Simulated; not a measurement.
# Is the response still linear at 0.3 V/Å? 1T-CdCl2 under Al2STe, AC

The dipole of a slab grows in proportion to a weak field along its normal. Does the weak-field slope carry to a strong field?

**Method.** Plane waves with PAW datasets (the program's set soft_2), PBEsol-D3(BJ); atoms held at their relaxed places, 18 Å of vacuum, dipole correction, cell area 12.30 Å², 12×12 k-points, smearing 0.05 eV. Without field the slab has a gap of 0.86 eV.

| run | field (V/Å) | dipole (e·Å) |
| --- | --- | --- |
| run 1 | −0.05 | −0.05003 |
| run 2 | 0.00 | −0.01291 |
| run 3 | 0.05 | 0.02425 |
| run 4 | 0.10 | 0.06144 |
| run 5 | 0.30 | ? |

Q: Estimate the withheld value from the rows shown.

A least-squares line through the 4 rows shown has slope 0.743140 and intercept −0.012891; no row lies more than 0.00002 e·Å off it. A perfect conductor with that slope would be 180.95 × 0.74314 / 12.30 = 10.93 Å thick. At 0.30 it gives 0.743140 × 0.30 + (−0.012891) = 0.21005 e·Å, beyond the rows fitted. Rounding and scatter of the rows alone allow about ±0.00007 e·Å there.

The run itself gives 0.21061 e·Å: a miss of +0.00056 e·Å. That is under 1 % of the induced dipole, so the response is still linear.

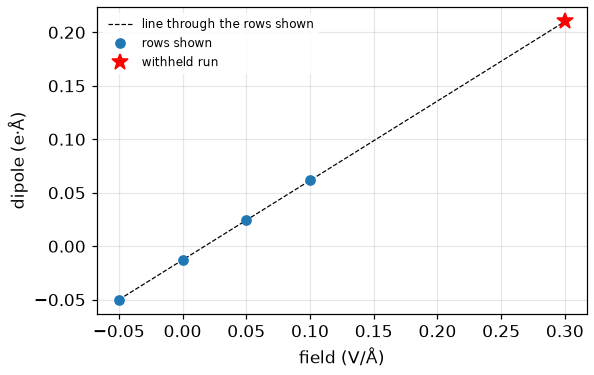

The fit and the withheld run.

**Limits.** Ions are held, so this is the electronic response. Of the series that stay linear within 1 %, this collection keeps about one in seven, and it keeps all that bend. Spin-orbit coupling is left out, which changes the bands of elements this heavy.

Wall times in the study that this comes from, which may hold more runs than are used here (PBEsol-D3(BJ), Al2CdTeSCl2, 7 atoms, k-mesh 12×12×1, cutoff 420 eV), all on 4 threads of Arm Neoverse V1, shared host:

| run | runs | wall time |
| --- | --- | --- |
| cell relaxation | 1 | 2.4 min |
| SCF, bands and DOS | 2 | 32 to 33 s each |
| SCF and bands | 4 | 17 to 18 s each |
